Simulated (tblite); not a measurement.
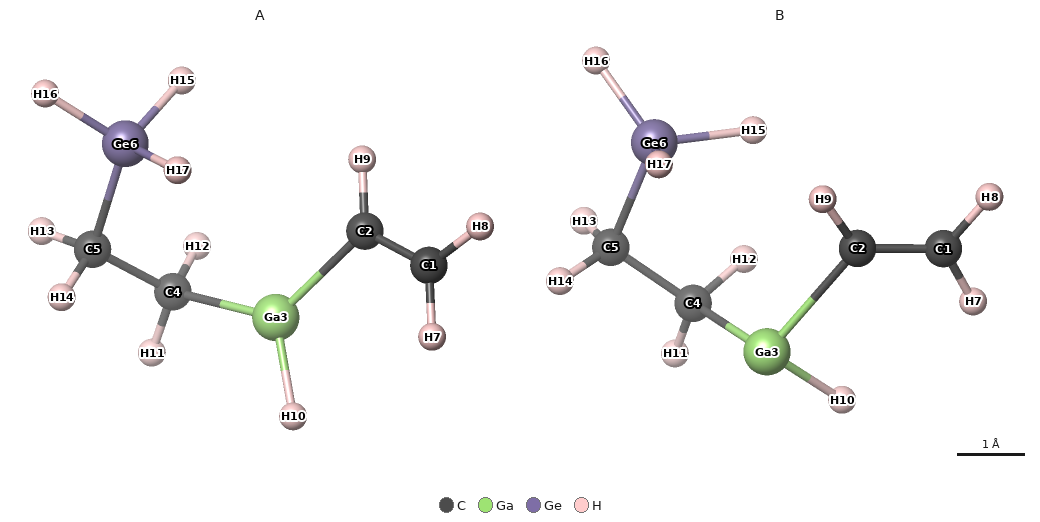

Two geometries of C4H11GaGe, drawn at one scale. One is the start of a relaxation, the other its converged end. The picture is a ball-and-stick view, seen at a tilt.

All numbers below come from tblite 0.8.0, GFN2-xTB geometry optimisation, gas phase. 

Which of the two is the end point?

Structure A is the relaxed one. The energy falls by 129.5 kJ/mol in 187 geometry steps. The largest move after the best rigid fit is that of H9, 1.66 Å. Largest moves by element: H 1.66 Å, Ga 0.93 Å, C 0.71 Å, Ge 0.15 Å. Some distances before and after: C2–Ga3 2.168 → 2.019 Å, Ga3–Ge6 3.585 → 3.490 Å, Ga3–C4 1.977 → 2.055 Å, Ge6–H15 1.574 → 1.497 Å. Among the angles between lasting bonds that change: C4–Ga3–H10 97.2° → 120.6°, C2–Ga3–C4 108.1° → 128.2°, C2–Ga3–H10 93.2° → 111.2°. Cost: 2.1 s on 1 thread of Arm Neoverse N1, on a shared host.
